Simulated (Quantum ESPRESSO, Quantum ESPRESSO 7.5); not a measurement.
## Complex bands of BP (zinc blende type) under compression and tension

Wanted: energy, gap and decay constants of BP (zinc blende type) over a range of lattice constants.

Program: Quantum ESPRESSO 7.5. Level of theory: plane-wave DFT, PBE, GBRV ultrasoft pseudopotentials. Results are calculated unless marked as measured.

**1. Set-up**

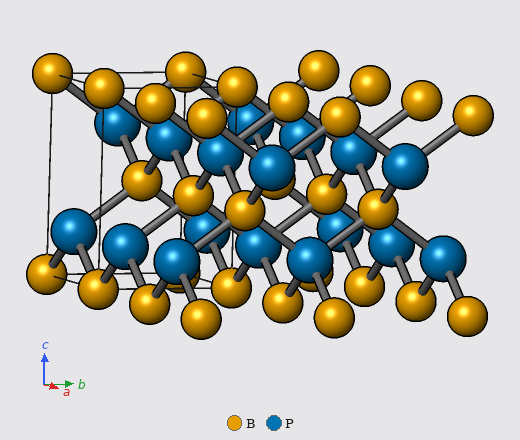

Start, viewed from the side, with the c axis up; boron orange, phosphorus blue. 3×2×1 cells are drawn. Some periodic images of atoms are drawn too.

**2. Self-consistent run, a = 4.277 Å**

pwcond needs a cell whose third axis lies along the current and stands perpendicular to the other two.

a0.scf.in reads:

```
&control
  prefix = 'a0.scf'
  outdir = './out'
  pseudo_dir = './pseudo'
  calculation = 'scf'
  tprnfor = .true.
/
&system
  ibrav = 0
  nat = 4
  ntyp = 2
  ecutwfc = 40
  ecutrho = 200
  occupations = 'fixed'
  nbnd = 12
/
&electrons
  conv_thr = 1e-09
  mixing_beta = 0.6
  electron_maxstep = 120
/
ATOMIC_SPECIES
  B   10.8100  b_pbe_v1.4.uspp.F.UPF
  P   30.9738  p_pbe_v1.5.uspp.F.UPF
CELL_PARAMETERS angstrom
  3.02429570313486 0.00000000000000 0.00000000000000
  0.00000000000000 3.02429570313486 0.00000000000000
  0.00000000000000 0.00000000000000 4.27700000000000
ATOMIC_POSITIONS crystal
  B   0.000000000000 0.000000000000 0.000000000000
  P   0.500000000000 0.000000000000 0.250000000000
  B   0.500000000000 0.500000000000 0.500000000000
  P   0.000000000000 0.500000000000 0.750000000000
K_POINTS automatic
  8 8 6 0 0 0
```

Run with:

```
$ OMP_NUM_THREADS=1 mpirun -n 4 pw.x -nk 4 -in a0.scf.in > a0.scf.out
```

The log of the run:

```text
Program PWSCF v.7.5 starts
[citation notice left out]

     Parallel version (MPI & OpenMP), running on       4 processor cores
     Number of MPI processes:                 4
     Threads/MPI process:                     1

     MPI processes distributed on     1 nodes
[...]
Current dimensions of program PWSCF are:
     Max number of different atomic species (ntypx) = 10
     Max number of k-points (npk) =  40000
     Max angular momentum in pseudopotentials (lmaxx) =  4
     Found identity + ( -0.5000 -0.5000 -0.5000) symmetry
     This is a supercell, fractional translations are disabled
     Message from routine setup:
     using ibrav=0 with symmetry is DISCOURAGED, use correct ibrav instead

     K-points division:     npool     =       4
     Subspace diagonalization in iterative solution of the eigenvalue problem:
     a serial algorithm will be used

     G-vector sticks info
     --------------------
     sticks:   dense  smooth     PW     G-vecs:    dense   smooth      PW
     Sum         517     421    137                12577     9029    1675

     Using Slab Decomposition

     bravais-lattice index     =            0
     lattice parameter (alat)  =       5.7151  a.u.
     unit-cell volume          =     263.9881 (a.u.)^3
     number of atoms/cell      =            4
     number of atomic types    =            2
     number of electrons       =        16.00
     number of Kohn-Sham states=           12
     kinetic-energy cutoff     =      40.0000  Ry
     charge density cutoff     =     200.0000  Ry
     scf convergence threshold =      1.0E-09
     mixing beta               =       0.6000
     number of iterations used =            8  plain     mixing
     Exchange-correlation=  SLA  PW   PBX  PBC
                           (   1   4   3   4   0   0   0)

     celldm(1)=   5.715091  celldm(2)=   0.000000  celldm(3)=   0.000000
     celldm(4)=   0.000000  celldm(5)=   0.000000  celldm(6)=   0.000000

     crystal axes: (cart. coord. in units of alat)
               a(1) = (   1.000000   0.000000   0.000000 )
               a(2) = (   0.000000   1.000000   0.000000 )
               a(3) = (   0.000000   0.000000   1.414214 )

     reciprocal axes: (cart. coord. in units 2 pi/alat)
               b(1) = (  1.000000  0.000000  0.000000 )
               b(2) = (  0.000000  1.000000  0.000000 )
               b(3) = (  0.000000  0.000000  0.707107 )

     PseudoPot. # 1 for B  read from file:
     ./pseudo/b_pbe_v1.4.uspp.F.UPF
     Pseudo is Ultrasoft + core correction, Zval =  3.0
     Generated by new atomic code, or converted to UPF format
     Using radial grid of  781 points,  4 beta functions with:
                l(1) =   0
                l(2) =   0
                l(3) =   1
                l(4) =   1
     Q(r) pseudized with  8 coefficients,  rinner =    1.100   1.100   1.100

     PseudoPot. # 2 for P  read from file:
     ./pseudo/p_pbe_v1.5.uspp.F.UPF
     Pseudo is Ultrasoft + core correction, Zval =  5.0
     Generated by new atomic code, or converted to UPF format
     Using radial grid of  903 points,  6 beta functions with:
                l(1) =   0
                l(2) =   0
                l(3) =   1
                l(4) =   1
                l(5) =   2
                l(6) =   2
     Q(r) pseudized with  8 coefficients,  rinner =    1.300   1.300   1.300
                                                       1.300   1.300

     atomic species   valence    mass     pseudopotential
     B                 3.00    10.81000     B ( 1.00)
     P                 5.00    30.97380     P ( 1.00)

      8 Sym. Ops. (no inversion) found

   Cartesian axes

     site n.     atom                  positions (alat units)
         1        B      tau(   1) = (   0.0000000   0.0000000   0.0000000  )
         2        P      tau(   2) = (   0.5000000   0.0000000   0.3535534  )
         3        B      tau(   3) = (   0.5000000   0.5000000   0.7071068  )
         4        P      tau(   4) = (   0.0000000   0.5000000   1.0606602  )

     number of k points=    60
                       cart. coord. in units 2pi/alat
        k(    1) = (   0.0000000   0.0000000   0.0000000), wk =   0.0052083
        k(    2) = (   0.0000000   0.0000000   0.1178511), wk =   0.0104167
        k(    3) = (   0.0000000   0.0000000   0.2357023), wk =   0.0104167
        k(    4) = (   0.0000000   0.0000000  -0.3535534), wk =   0.0052083
        k(    5) = (   0.0000000   0.1250000   0.0000000), wk =   0.0208333
        k(    6) = (   0.0000000   0.1250000   0.1178511), wk =   0.0416667
        k(    7) = (   0.0000000   0.1250000   0.2357023), wk =   0.0416667
        k(    8) = (   0.0000000   0.1250000  -0.3535534), wk =   0.0208333
        k(    9) = (   0.0000000   0.2500000   0.0000000), wk =   0.0208333
        k(   10) = (   0.0000000   0.2500000   0.1178511), wk =   0.0416667
[...]
k(   60) = (  -0.5000000  -0.5000000  -0.3535534), wk =   0.0052083

     Dense  grid:    12577 G-vectors     FFT dimensions: (  25,  25,  40)

     Smooth grid:     9029 G-vectors     FFT dimensions: (  24,  24,  36)

     Estimated max dynamical RAM per process >      22.99 MB

     Estimated total dynamical RAM >      82.76 MB

     Initial potential from superposition of free atoms

     starting charge      15.9991, renormalised to      16.0000
     Starting wfcs are   16 randomized atomic wfcs

     total cpu time spent up to now is        1.7 secs

     per-process dynamical memory:    18.3 Mb

     Self-consistent Calculation

     iteration #  1     ecut=    40.00 Ry     beta= 0.60
     Davidson diagonalization with overlap
     ethr =  1.00E-02,  avg # of iterations =  3.7

     total cpu time spent up to now is        2.4 secs

     total energy              =     -43.79909968 Ry
     estimated scf accuracy    <       0.45288590 Ry

     iteration #  2     ecut=    40.00 Ry     beta= 0.60
[...]
total energy              =     -43.87890302 Ry
     estimated scf accuracy    <       0.02297309 Ry

     iteration #  3     ecut=    40.00 Ry     beta= 0.60
[...]
total energy              =     -43.88099683 Ry
     estimated scf accuracy    <       0.00179419 Ry

     iteration #  4     ecut=    40.00 Ry     beta= 0.60
[...]
total energy              =     -43.88132861 Ry
     estimated scf accuracy    <       0.00016560 Ry

     iteration #  5     ecut=    40.00 Ry     beta= 0.60
[...]
total energy              =     -43.88148292 Ry
     estimated scf accuracy    <       0.00004747 Ry

     iteration #  6     ecut=    40.00 Ry     beta= 0.60
[...]
total energy              =     -43.88149507 Ry
     estimated scf accuracy    <       0.00000241 Ry

     iteration #  7     ecut=    40.00 Ry     beta= 0.60
[...]
total energy              =     -43.88149671 Ry
     estimated scf accuracy    <       0.00000006 Ry

     iteration #  8     ecut=    40.00 Ry     beta= 0.60
[...]
total energy              =     -43.88149675 Ry
     estimated scf accuracy    <       0.00000001 Ry

     iteration #  9     ecut=    40.00 Ry     beta= 0.60
[...]
End of self-consistent calculation

          k = 0.0000 0.0000 0.0000 (  1125 PWs)   bands (ev):

    -5.3388   0.4890   2.2578   7.0177   7.0177  11.7772  11.7774  11.7774
    12.7467  13.3027  15.5316  15.5317

          k = 0.0000 0.0000 0.1179 (  1116 PWs)   bands (ev):

    -5.1466  -0.7617   3.7278   7.1977   7.1977  11.0320  11.0320  11.2717
    12.7560  13.7580  15.1470  16.4902

          k = 0.0000 0.0000 0.2357 (  1140 PWs)   bands (ev):

    -4.5729  -2.3355   5.9099   7.7319   7.7319   9.7531   9.7531   9.9328
    13.0087  14.3435  14.9156  18.3891

          k = 0.0000 0.0000-0.3536 (  1120 PWs)   bands (ev):

    -3.6281  -3.6281   8.0628   8.0631   8.6006   8.6006   8.6007   8.6007
    13.5637  13.5637  16.7346  16.7347

          k = 0.0000 0.1250 0.0000 (  1127 PWs)   bands (ev):

    -5.1227   0.5880   2.4083   5.8350   7.2003  10.5773  10.8758  11.6874
    13.1505  14.8136  15.7307  16.0260

          k = 0.0000 0.1250 0.1179 (  1122 PWs)   bands (ev):

    -4.9314  -0.6002   3.7065   6.1354   7.3768   9.3758  11.0367  11.3092
    13.3020  15.1032  16.0717  16.4739

[...]
highest occupied, lowest unoccupied level (ev):    11.7774   12.7466

!    total energy              =     -43.88149675 Ry
     estimated scf accuracy    <          2.6E-10 Ry

     The total energy is the sum of the following terms:
     one-electron contribution =      16.91208624 Ry
     hartree contribution      =       2.23045625 Ry
     xc contribution           =     -18.49659427 Ry
     ewald contribution        =     -44.52744497 Ry

     convergence has been achieved in   9 iterations

     Forces acting on atoms (cartesian axes, Ry/au):

     atom    1 type  1   force =     0.00000000    0.00000000    0.00000000
     atom    2 type  2   force =     0.00000000    0.00000000    0.00002198
     atom    3 type  1   force =     0.00000000    0.00000000    0.00000000
     atom    4 type  2   force =     0.00000000    0.00000000   -0.00002198

     Total force =     0.000031     Total SCF correction =     0.000005
     SCF correction compared to forces is large: reduce conv_thr to get better values

[...]
=------------------------------------------------------------------------------=
   JOB DONE.
=------------------------------------------------------------------------------=
```

It took 7.5 s on 4 MPI ranks of Intel Xeon at 2.70GHz, shared host; peak memory 0.27 GiB.

This step gave:

```
free energy                          : -597.0382 eV
valence top, on the run's zero       : 11.78 eV
conduction bottom, on the run's zero : 12.75 eV
gap by band count                    : 0.9693 eV
```

(Part 1 of 4 ends here.)

[Logs are printed without paths, hosts, clocks, repeated set-up lines and the standing remarks that a program may print on its own settings, such as how far it seeks lower states.]

[Hosts, paths, dates, database ids (printed as entryN), source tags and the programs' standing remarks are cut or masked in the printed files.]

[Maps of the electrostatic potential energy from the unnamed code leave out the sawtooth potential of an applied field or a dipole correction, so their vacuum need not be flat; planar profiles and work functions include it.]
